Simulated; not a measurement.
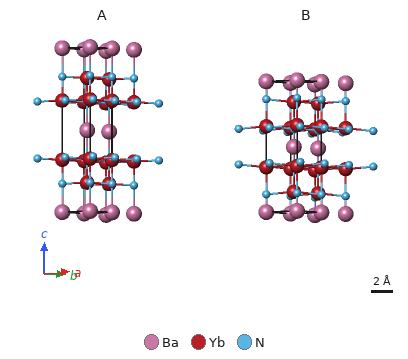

Two geometries of a crystal of BaYb$_{2}$N$_{2}$ (a generated structure, set up in I4/mmm) (coarse preliminary run), drawn at one scale. One is the start of a relaxation, the other its converged end. A ball-and-stick model of the conventional cell (2 times the calculation's cell), repeated 1 × 2 × 1 with one cell outlined, seen from a free direction. Lengths and directions refer to the drawn axes.

Level of theory: DFT PBE, scalar-relativistic, plane waves, PAW. Set-up: plane-wave cutoff 420 eV; k-point mesh 6 × 6 × 6; occupations gaussian; smearing width 0.1 eV; collinear spin; cell and atoms relaxed; force threshold 0.04 eV/Å; at most 70 steps.

> Which one is relaxed?

Structure A is the relaxed one. The largest moves relative to the cell, 0.61 Å, are those of N atoms. By element the largest moves are N 0.61 Å, Yb 0.39 Å. Ba stays in place. Cell: a = b 3.860 → 3.485 Å (−9.7 %), c 12.874 → 16.149 Å (+25.4 %). Volume +2.3 %. Some distances before and after: Ba–N 1.751 → 2.804 Å, Ba–Yb 3.396 → 3.822 Å, Yb–Yb 3.860 → 3.485 Å, Ba–Ba 3.860 → 3.485 Å. Among the angles between lasting bonds that change: N–Yb–N 168.7° → 174.5°, Yb–N–Yb 168.7° → 174.5°, N–Yb–N 95.7° → 92.7°. The space group stays I4/mmm (No. 139). After 9 accepted moves (11 points after the start) the energy has fallen by 1552 meV per atom. The largest force component goes from 11 to 0.0052 eV/Å. Pressure: 18.86 GPa at the start and −0.10 GPa at the end. The SCF was repeated twice at an unchanged geometry on a basis and grid sized afresh for the cell, which shifted the energy by 22.9 meV per atom at most. The program noted that the starting moments weren't kept. The run may lie on a higher electronic state than the lowest, so the end point isn't shown to be the ground-state structure. Cost: 16 min on 1 thread of Intel(R) Xeon(R) Processor @ 2.50GHz (Skylake/Cascade Lake) (shared host), peak memory 0.59 GiB.

Limits of the set-up: 4f states are treated without a Hubbard U.
